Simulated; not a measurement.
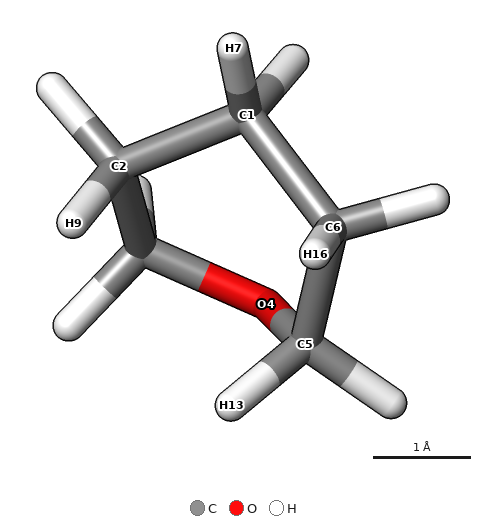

*The starting structure (stick view, seen at a tilt; atoms are numbered from 1 in the order of the input).*

Bond lengths as drawn: C–C 1.52 to 1.53 Å, C–H 1.09 to 1.10 Å and C–O 1.41 Å.

# Geometry relaxation, with input and output: C$_{5}$H$_{10}$O

- system: C$_{5}$H$_{10}$O (tetrahydropyran), SMILES C1CCOCC1
- method: HF/6-31G*, RHF

The geometry comes from this level: PBE0-D4/def2-TZVP. Figures and captions count atoms from 1; the log counts them from 0 in places.

The input:
```yaml
crystal:
  periodic: [false, false, false]
  atoms:
    - {symbol: C, position_ang: [-0.368040, 0.094410, 1.205630]}
    - {symbol: C, position_ang: [1.063010, -0.075870, 0.721210]}
    - {symbol: C, position_ang: [1.079210, -1.014780, -0.487710]}
    - {symbol: O, position_ang: [-0.143140, -1.002440, -1.199300]}
    - {symbol: C, position_ang: [-0.693320, 0.292580, -1.269450]}
    - {symbol: C, position_ang: [-1.208420, 0.739830, 0.100720]}
    - {symbol: H, position_ang: [-0.405940, 0.691790, 2.119350]}
    - {symbol: H, position_ang: [-0.779300, -0.888610, 1.453000]}
    - {symbol: H, position_ang: [1.472290, 0.903560, 0.451740]}
    - {symbol: H, position_ang: [1.708990, -0.477900, 1.505570]}
    - {symbol: H, position_ang: [1.218970, -2.050130, -0.166680]}
    - {symbol: H, position_ang: [1.907320, -0.757910, -1.165140]}
    - {symbol: H, position_ang: [0.060340, 0.998310, -1.650600]}
    - {symbol: H, position_ang: [-1.497970, 0.250780, -2.005510]}
    - {symbol: H, position_ang: [-2.259240, 0.464940, 0.220880]}
    - {symbol: H, position_ang: [-1.154750, 1.831440, 0.166280]}
basis:
  gaussian:
    orbitals: "6-31G*"
hamiltonian:
  xc: hf
relax:
  f_tol: 0.002
output:
  orbitals: {seedname: orbitals}
```

Run as:
```bash
dft run input.yaml --threads 1 --pin off --max-ram 3480MiB --events-out events.jsonl --progress --plain --runs-dir runs
```

Log:
```
The last accepted step is kept in runs//last_step.txt (removed where the run ends without a failure and the disk answers)
Functional definition: HF
  name "HF"
  exchange = exact_x
  correlation = 0
1312 factors; integrals over basis functions are off by at most 3.6e-4 eV
mean field evaluation 1: about -7344.1776 eV, gradient 3.4e1 eV
mean field evaluation 2: about -7344.2946 eV, gradient 3.4e1 eV
mean field evaluation 4: about -7347.2266 eV, gradient 4.9e0 eV
mean field evaluation 8: about -7347.2796 eV, gradient 1.2e-4 eV
mean field -7347.27961437 eV, -270.0075456630 hartree, gradient 1.5e-5 eV, S^2 0.000000; 0 other end points of the search recorded, 0 dependent functions left out
the calculation of the forces begins
reference -7347.27961437 eV, -270.0075456630 hartree; 24, 24 occupied and 86, 86 virtual orbitals, 1312 factors
relax step   1: F+E_penalty+E_count = -7347.27961437 eV  Δ(F+E_penalty+E_count) = +0.000e0 eV  max|allowed force component| = 6.184e-1 eV/Å  Δτ_max = 0.0000 Å  (32 SCF iters, accepted)
these checks for a lower state are left out or cut short: starts, cluster_reference, orbital_swaps, neighbouring_geometries, increment
1312 factors; integrals over basis functions are off by at most 3.6e-4 eV
mean field evaluation 16: about -7347.3022 eV, gradient 5.9e-4 eV
mean field -7347.30223369 eV, -270.0083769078 hartree, gradient 1.7e-5 eV, S^2 0.000000; 0 other end points of the search recorded, 0 dependent functions left out
the calculation of the forces begins
reference -7347.30223369 eV, -270.0083769078 hartree; 24, 24 occupied and 86, 86 virtual orbitals, 1312 factors
relax step   2: F+E_penalty+E_count = -7347.30223369 eV  Δ(F+E_penalty+E_count) = -2.262e-2 eV  max|allowed force component| = 1.846e-1 eV/Å  Δτ_max = 0.0239 Å  (31 SCF iters, accepted)
these checks for a lower state are left out or cut short: starts, cluster_reference, orbital_swaps, neighbouring_geometries, increment
1312 factors; integrals over basis functions are off by at most 3.5e-4 eV
mean field -7347.30468978 eV, -270.0084671675 hartree, gradient 1.7e-5 eV, S^2 0.000000; 0 other end points of the search recorded, 0 dependent functions left out
the calculation of the forces begins
reference -7347.30468978 eV, -270.0084671675 hartree; 24, 24 occupied and 86, 86 virtual orbitals, 1312 factors
relax step   3: F+E_penalty+E_count = -7347.30468978 eV  Δ(F+E_penalty+E_count) = -2.456e-3 eV  max|allowed force component| = 3.647e-2 eV/Å  Δτ_max = 0.0094 Å  (32 SCF iters, accepted)
these checks for a lower state are left out or cut short: starts, cluster_reference, orbital_swaps, neighbouring_geometries, increment
1312 factors; integrals over basis functions are off by at most 3.6e-4 eV
mean field -7347.30483913 eV, -270.0084726558 hartree, gradient 2.2e-5 eV, S^2 0.000000; 0 other end points of the search recorded, 0 dependent functions left out
the calculation of the forces begins
reference -7347.30483913 eV, -270.0084726558 hartree; 24, 24 occupied and 86, 86 virtual orbitals, 1312 factors
relax step   4: F+E_penalty+E_count = -7347.30483913 eV  Δ(F+E_penalty+E_count) = -1.493e-4 eV  max|allowed force component| = 2.370e-2 eV/Å  Δτ_max = 0.0035 Å  (24 SCF iters, accepted)
these checks for a lower state are left out or cut short: starts, cluster_reference, orbital_swaps, neighbouring_geometries, increment
1312 factors; integrals over basis functions are off by at most 3.6e-4 eV
mean field evaluation 32: about -7347.1842 eV, gradient 3.2e-1 eV
mean field -7347.30486459 eV, -270.0084735917 hartree, gradient 2.3e-5 eV, S^2 0.000000; 0 other end points of the search recorded, 0 dependent functions left out
the calculation of the forces begins
reference -7347.30486459 eV, -270.0084735917 hartree; 24, 24 occupied and 86, 86 virtual orbitals, 1312 factors
relax step   5: F+E_penalty+E_count = -7347.30486459 eV  Δ(F+E_penalty+E_count) = -2.547e-5 eV  max|allowed force component| = 2.082e-3 eV/Å  Δτ_max = 0.0018 Å  (23 SCF iters, accepted)
these checks for a lower state are left out or cut short: starts, cluster_reference, orbital_swaps, neighbouring_geometries, increment
1312 factors; integrals over basis functions are off by at most 3.6e-4 eV
mean field -7347.30486633 eV, -270.0084736556 hartree, gradient 4.7e-5 eV, S^2 0.000000; 0 other end points of the search recorded, 0 dependent functions left out
the calculation of the forces begins
reference -7347.30486633 eV, -270.0084736556 hartree; 24, 24 occupied and 86, 86 virtual orbitals, 1312 factors
relax step   6: F+E_penalty+E_count = -7347.30486633 eV  Δ(F+E_penalty+E_count) = -1.737e-6 eV  max|allowed force component| = 8.483e-4 eV/Å  Δτ_max = 0.0010 Å  (20 SCF iters, accepted)
```

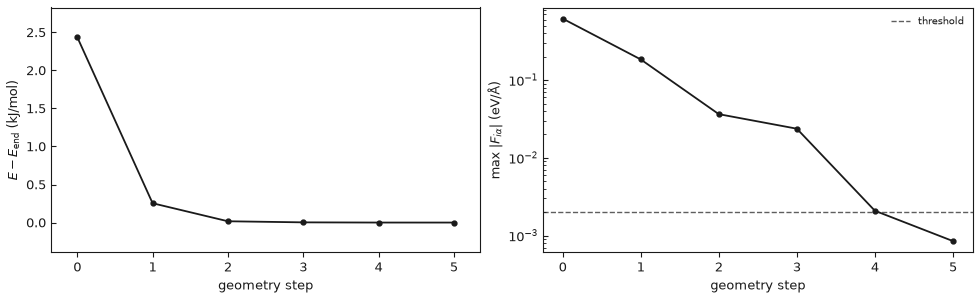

*Progress of the relaxation, step by step (the first geometry is step 0 here and step 1 in the log).*

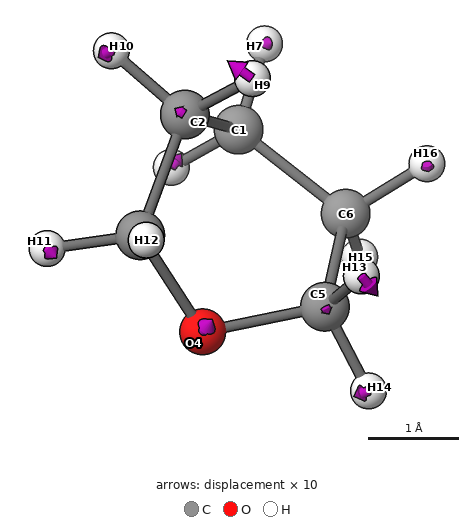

*The starting structure with the displacements as pink arrows, magnified 10 times (ball-and-stick view, seen at a tilt). The two geometries are laid on each other by the best rigid fit.*

After 5 geometry steps the energy has fallen by 2.44 kJ/mol. Largest force component: 0.62 eV/Å at the start, 0.00085 eV/Å at the end. The atom that moves furthest after the best rigid fit is H9 (0.036 Å). By element the largest moves are H 0.036 Å, O 0.026 Å, C 0.014 Å. Among the contacts that change: C3–H11 1.093 → 1.083 Å, C3–O4 1.414 → 1.405 Å, C1–C2 1.520 → 1.529 Å, C1–C6 1.531 → 1.539 Å. (Atoms are counted from 1 in the order of the input.)

```
1312 factors; integrals over basis functions are off by at most 3.6e-4 eV
mean field -7347.30486633 eV, -270.0084736556 hartree, gradient 4.7e-5 eV, S^2 0.000000; 1 other end points of the search recorded, 0 dependent functions left out
the calculation of the forces begins
reference -7347.30486633 eV, -270.0084736556 hartree; 24, 24 occupied and 86, 86 virtual orbitals, 1312 factors
Total energy: -7347.30486633 eV, -270.0084736556 hartree
Atom 0 at    -0.368201     0.099336     1.211463 Å, force    -0.000099    -0.000278    -0.000617 eV/Å
Atom 1 at     1.071176    -0.083167     0.730349 Å, force     0.000402     0.000193     0.000578 eV/Å
Atom 2 at     1.086827    -1.013701    -0.493768 Å, force    -0.000187    -0.000531    -0.000038 eV/Å
Atom 3 at    -0.126527    -0.982305    -1.201091 Å, force     0.000278     0.000064    -0.000409 eV/Å
Atom 4 at    -0.697718     0.293336    -1.279208 Å, force     0.000058    -0.000267    -0.000848 eV/Å
Atom 5 at    -1.212573     0.743055     0.097537 Å, force    -0.000390    -0.000082     0.000667 eV/Å
Atom 6 at    -0.401573     0.702482     2.112920 Å, force    -0.000039     0.000214     0.000062 eV/Å
Atom 7 at    -0.781615    -0.871644     1.465844 Å, force    -0.000205     0.000313     0.000275 eV/Å
Atom 8 at     1.491645     0.886987     0.476931 Å, force    -0.000225     0.000183     0.000093 eV/Å
Atom 9 at     1.700249    -0.497822     1.511884 Å, force    -0.000191     0.000291    -0.000015 eV/Å
Atom 10 at     1.218503    -2.043069    -0.185071 Å, force     0.000290    -0.000422    -0.000184 eV/Å
Atom 11 at     1.908448    -0.758584    -1.161006 Å, force    -0.000354     0.000527     0.000091 eV/Å
Atom 12 at     0.032486     1.002383    -1.667367 Å, force     0.000128    -0.000297    -0.000171 eV/Å
Atom 13 at    -1.500978     0.230681    -2.000798 Å, force    -0.000192     0.000164    -0.000045 eV/Å
Atom 14 at    -2.254393     0.464863     0.218901 Å, force     0.000104     0.000153     0.000166 eV/Å
Atom 15 at    -1.165743     1.827169     0.162469 Å, force     0.000625    -0.000224     0.000394 eV/Å
Dipole moment:     0.106929     0.251252     0.184895 e Å
```

Trajectory as extended XYZ (Å, eV, eV/Å), 6 frames, from step=1 to step=6:
```
16
Properties=species:S:1:pos:R:3:forces:R:3 step=1 energy=-7347.27961
C    -0.3680    0.0944    1.2056   -0.2158  -0.1562   0.5202
C     1.0630   -0.0759    0.7212    0.3996   0.1983   0.1771
C     1.0792   -1.0148   -0.4877    0.1756  -0.5037  -0.4168
O    -0.1431   -1.0024   -1.1993    0.2824   0.5205   0.2587
C    -0.6933    0.2926   -1.2694   -0.0160  -0.0749  -0.6184
C    -1.2084    0.7398    0.1007   -0.3667   0.2725   0.0317
H    -0.4059    0.6918    2.1193    0.0078  -0.1415  -0.2091
H    -0.7793   -0.8886    1.4530    0.1048   0.2664  -0.0512
H     1.4723    0.9036    0.4517   -0.0806  -0.2496   0.0886
H     1.7090   -0.4779    1.5056   -0.1487   0.1011  -0.1863
H     1.2190   -2.0501   -0.1667   -0.0346   0.3488  -0.1153
H     1.9073   -0.7579   -1.1651   -0.3329  -0.1219   0.2155
H     0.0603    0.9983   -1.6506   -0.2668  -0.2890   0.1203
H    -1.4980    0.2508   -2.0055    0.2633   0.0197   0.2298
H    -2.2592    0.4649    0.2209    0.2617   0.0789  -0.0284
H    -1.1547    1.8314    0.1663   -0.0331  -0.2693  -0.0164
16
Properties=species:S:1:pos:R:3:forces:R:3 step=2 energy=-7347.30223
C    -0.3679    0.0985    1.2108   -0.0713  -0.0993   0.1309
C     1.0679   -0.0804    0.7276    0.1830   0.0815   0.0600
C     1.0853   -1.0145   -0.4904   -0.0596  -0.1299  -0.1846
O    -0.1330   -0.9881   -1.1988    0.0836   0.1419   0.0657
C    -0.6978    0.2950   -1.2768    0.1045  -0.1154  -0.1398
C    -1.2108    0.7405    0.0988   -0.1532   0.1518  -0.0012
H    -0.4050    0.6966    2.1176    0.0143  -0.0129  -0.0679
H    -0.7798   -0.8762    1.4625    0.0247   0.0640  -0.0191
H     1.4846    0.8922    0.4688   -0.0274  -0.0599   0.0119
H     1.7054   -0.4881    1.5082   -0.0482   0.0146  -0.0306
H     1.2195   -2.0452   -0.1787   -0.0199   0.0863  -0.0201
H     1.9057   -0.7621   -1.1645   -0.0694  -0.0084   0.0748
H     0.0434    0.9981   -1.6619   -0.0739  -0.0428   0.0424
H    -1.4981    0.2425   -2.0059    0.0512  -0.0148   0.0756
H    -2.2550    0.4642    0.2200    0.0624   0.0059  -0.0073
H    -1.1645    1.8267    0.1627   -0.0009  -0.0627   0.0092
16
Properties=species:S:1:pos:R:3:forces:R:3 step=3 energy=-7347.30469
C    -0.3678    0.0988    1.2099   -0.0085   0.0156   0.0365
C     1.0718   -0.0820    0.7294   -0.0106  -0.0014  -0.0109
C     1.0862   -1.0145   -0.4928   -0.0206  -0.0060  -0.0213
O    -0.1278   -0.9834   -1.2002    0.0004   0.0337   0.0223
C    -0.6968    0.2940   -1.2776   -0.0019  -0.0211  -0.0235
C    -1.2136    0.7432    0.0979    0.0185  -0.0142  -0.0023
H    -0.4022    0.7006    2.1118    0.0030   0.0078   0.0139
H    -0.7806   -0.8723    1.4638    0.0003  -0.0082  -0.0022
H     1.4911    0.8879    0.4740   -0.0020   0.0067  -0.0041
H     1.7027   -0.4937    1.5108   -0.0053  -0.0095   0.0062
H     1.2167   -2.0434   -0.1834    0.0062  -0.0140   0.0103
H     1.9064   -0.7612   -1.1613    0.0215   0.0049  -0.0101
H     0.0360    1.0008   -1.6636    0.0084   0.0164  -0.0027
H    -1.4982    0.2345   -2.0009   -0.0118  -0.0055  -0.0121
H    -2.2548    0.4635    0.2186   -0.0068  -0.0076   0.0023
H    -1.1691    1.8273    0.1638    0.0094   0.0020  -0.0022
16
Properties=species:S:1:pos:R:3:forces:R:3 step=4 energy=-7347.30484
C    -0.3681    0.0996    1.2122    0.0059  -0.0020  -0.0237
C     1.0710   -0.0828    0.7298    0.0022  -0.0016   0.0061
C     1.0864   -1.0141   -0.4939   -0.0149   0.0035   0.0070
O    -0.1270   -0.9821   -1.2013    0.0039  -0.0067  -0.0036
C    -0.6971    0.2939   -1.2793    0.0029  -0.0055   0.0138
C    -1.2125    0.7424    0.0976   -0.0078   0.0030   0.0059
H    -0.4013    0.7028    2.1135    0.0005   0.0032  -0.0012
H    -0.7811   -0.8714    1.4667   -0.0022  -0.0042   0.0027
H     1.4909    0.8872    0.4755    0.0009   0.0042  -0.0001
H     1.7005   -0.4965    1.5113    0.0049  -0.0033   0.0008
H     1.2170   -2.0432   -0.1845    0.0032  -0.0060   0.0006
H     1.9078   -0.7598   -1.1613    0.0075   0.0024  -0.0021
H     0.0342    1.0024   -1.6658    0.0029   0.0066  -0.0042
H    -1.4995    0.2326   -2.0018   -0.0050   0.0008  -0.0009
H    -2.2538    0.4626    0.2187   -0.0055   0.0008  -0.0017
H    -1.1673    1.8264    0.1628    0.0006   0.0048   0.0006
16
Properties=species:S:1:pos:R:3:forces:R:3 step=5 energy=-7347.30487
C    -0.3681    0.0995    1.2116    0.0002  -0.0001  -0.0009
C     1.0712   -0.0831    0.7302    0.0003  -0.0011  -0.0015
C     1.0867   -1.0138   -0.4938    0.0004  -0.0002   0.0005
O    -0.1265   -0.9822   -1.2015    0.0001   0.0006   0.0018
C    -0.6975    0.2935   -1.2792   -0.0010   0.0011  -0.0007
C    -1.2128    0.7428    0.0976    0.0003  -0.0007  -0.0021
H    -0.4013    0.7029    2.1128   -0.0001   0.0006   0.0002
H    -0.7814   -0.8714    1.4664   -0.0002  -0.0005   0.0000
H     1.4917    0.8871    0.4767   -0.0009  -0.0015  -0.0001
H     1.7004   -0.4978    1.5116   -0.0003   0.0007   0.0005
H     1.2179   -2.0432   -0.1849    0.0003   0.0006   0.0000
H     1.9085   -0.7591   -1.1609    0.0003   0.0006   0.0001
H     0.0328    1.0027   -1.6670    0.0000  -0.0002   0.0008
H    -1.5006    0.2314   -2.0010   -0.0004  -0.0007  -0.0003
H    -2.2544    0.4639    0.2187    0.0008   0.0005   0.0006
H    -1.1666    1.8269    0.1625    0.0003   0.0003   0.0011
16
Properties=species:S:1:pos:R:3:forces:R:3 step=6 energy=-7347.30487
C    -0.3682    0.0993    1.2115   -0.0001  -0.0003  -0.0006
C     1.0712   -0.0832    0.7303    0.0004   0.0002   0.0006
C     1.0868   -1.0137   -0.4938   -0.0002  -0.0005   0.0000
O    -0.1265   -0.9823   -1.2011    0.0003   0.0001  -0.0004
C    -0.6977    0.2933   -1.2792    0.0001  -0.0003  -0.0008
C    -1.2126    0.7431    0.0975   -0.0004  -0.0001   0.0007
H    -0.4016    0.7025    2.1129    0.0000   0.0002   0.0001
H    -0.7816   -0.8716    1.4658   -0.0002   0.0003   0.0003
H     1.4916    0.8870    0.4769   -0.0002   0.0002   0.0001
H     1.7002   -0.4978    1.5119   -0.0002   0.0003   0.0000
H     1.2185   -2.0431   -0.1851    0.0003  -0.0004  -0.0002
H     1.9084   -0.7586   -1.1610   -0.0004   0.0005   0.0001
H     0.0325    1.0024   -1.6674    0.0001  -0.0003  -0.0002
H    -1.5010    0.2307   -2.0008   -0.0002   0.0002   0.0000
H    -2.2544    0.4649    0.2189    0.0001   0.0002   0.0002
H    -1.1657    1.8272    0.1625    0.0006  -0.0002   0.0004
```

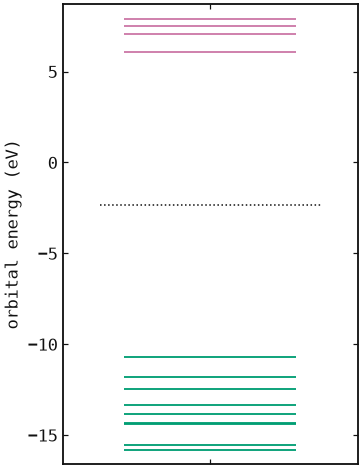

*Orbital energies near the frontier; the dotted line parts filled from empty levels, and levels within 0.02 eV of each other stand side by side.*

Highest filled −10.73 eV, lowest empty 6.06 eV, 16.79 eV apart.

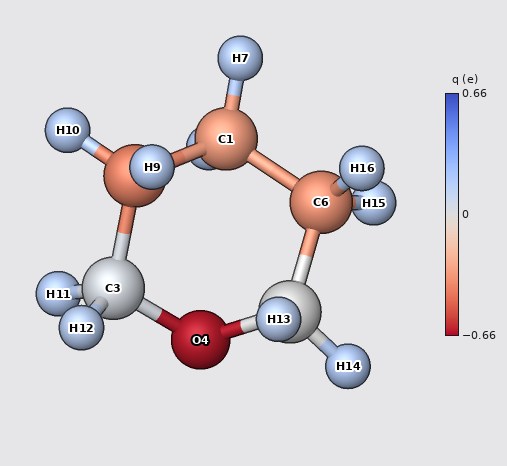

*Mulliken charges, as the colour of each atom (ball-and-stick view, seen at a tilt; atoms are numbered from 1 in the order of the input).*

By element: C −0.38 to +0.03, O −0.63 and H +0.14 to +0.18 e.

Summary:

```json
{"quantity": "outcome", "value": "converged"}
{"quantity": "total energy", "value": "−270.008474 hartree"}
{"quantity": "basis functions", "value": "110"}
{"quantity": "largest force", "value": "0.001 eV/Å"}
{"quantity": "SCF solution under orbital rotations", "value": "stable"}
{"quantity": "HOMO", "value": "−10.73 eV"}
{"quantity": "LUMO", "value": "6.06 eV"}
{"quantity": "dipole moment", "value": "1.58 D"}
{"quantity": "hardware", "value": "1 thread of Arm Neoverse V2, 24 GiB of memory available, shared host"}
{"quantity": "wall time", "value": "20 s"}
{"quantity": "peak memory", "value": "0.24 GiB"}
```
